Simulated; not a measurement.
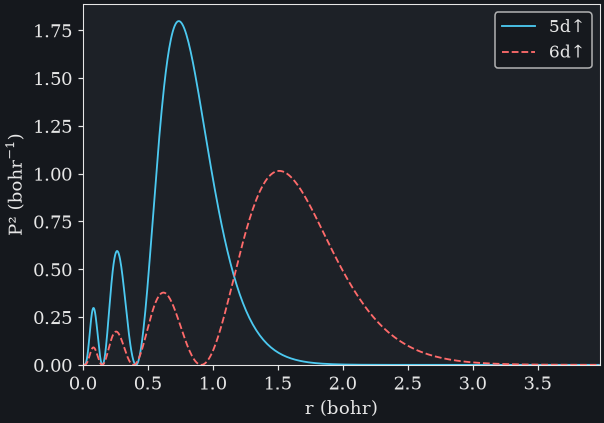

Pu¹⁴⁺ (Z = 94, 80 electrons) in the configuration [Kr] 4d10 4f14 5s2 5p4 5d10 6s2 6d2 (high spin). Level of theory: scalar-relativistic Kohn-Sham, PBE, spin-polarised, spherical densities, finite nucleus. Computed with the in-house radial solver.

The plot shows the radial probability densities P² of 5d up and 6d up.

### Describe it and give its main numbers.

5d up: outer maximum at 0.739 bohr, ⟨r⟩ = 0.787 bohr, 2 nodes, eigenvalue −359.5 eV; 6d up: outer maximum at 1.51 bohr, ⟨r⟩ = 1.53 bohr, 3 nodes, eigenvalue −180.1 eV.

Cost: the run behind this needed 0.33 s on one thread (processor not recorded).
